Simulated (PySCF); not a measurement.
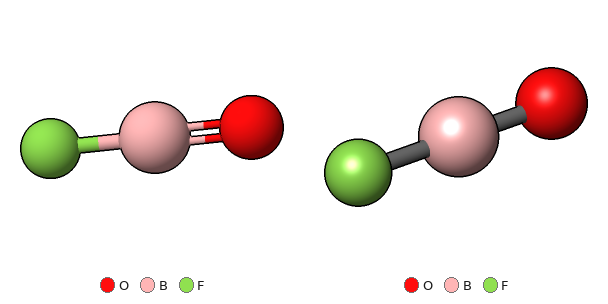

Both panels show the same species.

Computed geometry: GFN2-xTB optimisation. No frequency run is at hand to confirm it as a minimum.

What does the picture show?

Formula BOF. Its SMILES string is `O=BF`. This geometry has C∞v symmetry. All atoms lie on one line. Coordination: 1 B linear.

More results for the same structure follow; atom numbers are the same in all pictures, views and colours differ.

## NMR shielding

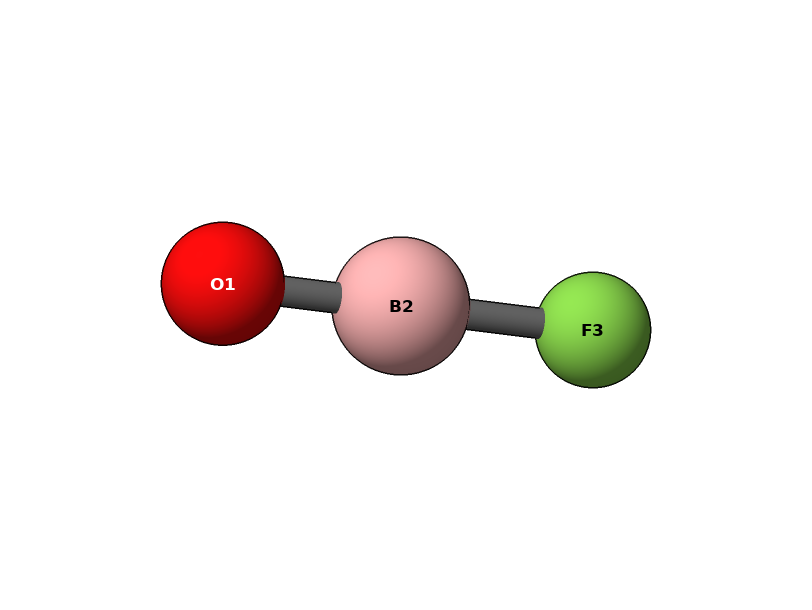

No frequency run is at hand to confirm it as a minimum. Level of theory: GIAO PBE0/pcSseg-1 NMR shielding, non-relativistic, gas phase (PySCF 2.14.0). Principal shieldings σ11 ≤ σ22 ≤ σ33, span Ω = σ33 − σ11, skew κ = 3(σiso − σ22)/Ω.

Give the shielding tensors of the F atoms.

```tsv
atom	σ11	σ22	σ33	σiso	Ω	κ
F3	336.2	336.2	485.6	386.0	149.4	1.00
```

Shieldings and span in ppm.

## Quadrupole coupling

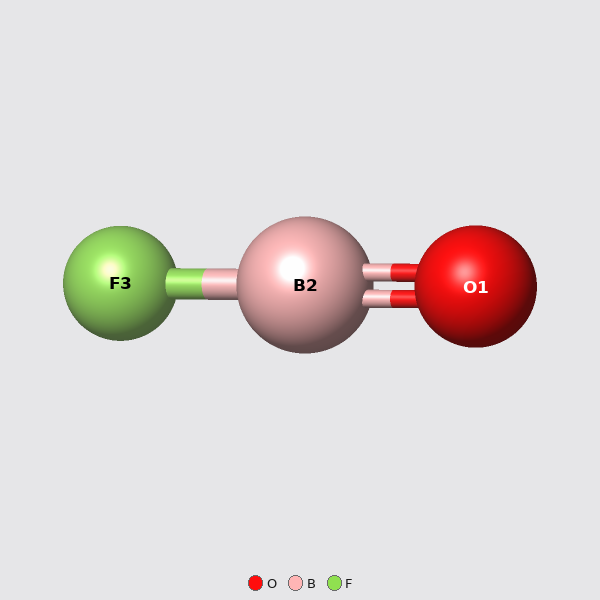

No frequency run is at hand to confirm it as a minimum. Electric field gradients from the ground-state density, PBE0/pcSseg-1 (PySCF 2.14.0), non-relativistic apart from any core potentials.

Give the largest field-gradient component, the quadrupole coupling constant and the asymmetry for 17O at O1 (Q = −25.6 mb), 11B at B2 (Q = 40.59 mb).

| atom | V_zz (a.u.) | e²qQ/h (MHz) | η |
| --- | --- | --- | --- |
| O1 | −0.243 | 1.46 | 0.00 |
| B2 | −0.298 | −2.85 | 0.00 |

## Electronic properties

No frequency run is at hand to confirm it as a minimum. Properties computed with B3LYP/pcJ-1, gas phase (PySCF 2.14.0).

Estimate the LUMO energy (Kohn–Sham orbital).

−0.03 eV.

Give the HOMO energy (Kohn–Sham orbital) at this level.

−10.12 eV.

What is the dipole moment?

1.97 D.

The geometry is semi-empirical. Around B such bond lengths and angles can be off by a tenth of an ångström or more and by several degrees, and values that hang on the shape move with them.

Wall-clock times with 3 atoms in the input: B3LYP/pcJ-1 indirect spin-spin coupling, 1.1 s; PBE0/pcSseg-1 NMR shielding, 1.4 s. They ran on one thread (processor not recorded). This isn't a like-for-like benchmark.
